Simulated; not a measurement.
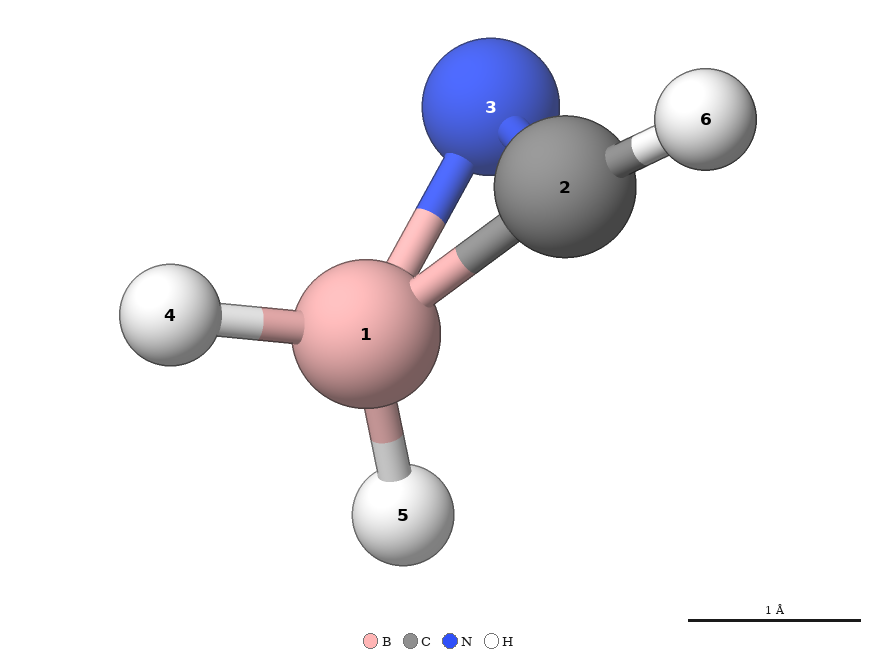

The atoms are numbered. Charge −1, singlet. Computed geometry: PBE0-D4/def2-TZVPD optimisation. No frequency run is at hand to confirm it as a minimum.

Give these bond angles: C2–B1–N3, C2–B1–H4, N3–B1–H4, H4–B1–H5, B1–C2–N3, B1–C2–H6, N3–C2–H6, B1–N3–C2.

| angle | degrees |
| --- | --- |
| C2–B1–N3 | 47.1 |
| C2–B1–H4 | 121.1 |
| N3–B1–H4 | 117.9 |
| H4–B1–H5 | 114.5 |
| B1–C2–N3 | 68.8 |
| B1–C2–H6 | 163.2 |
| N3–C2–H6 | 127.9 |
| B1–N3–C2 | 64.1 |

Cost: the PBE0-D4/def2-TZVPD run behind this (6 atoms in its input) took 12 s of wall time on 2 threads of Arm Neoverse V1. The host was shared with other jobs. The program was a development build.
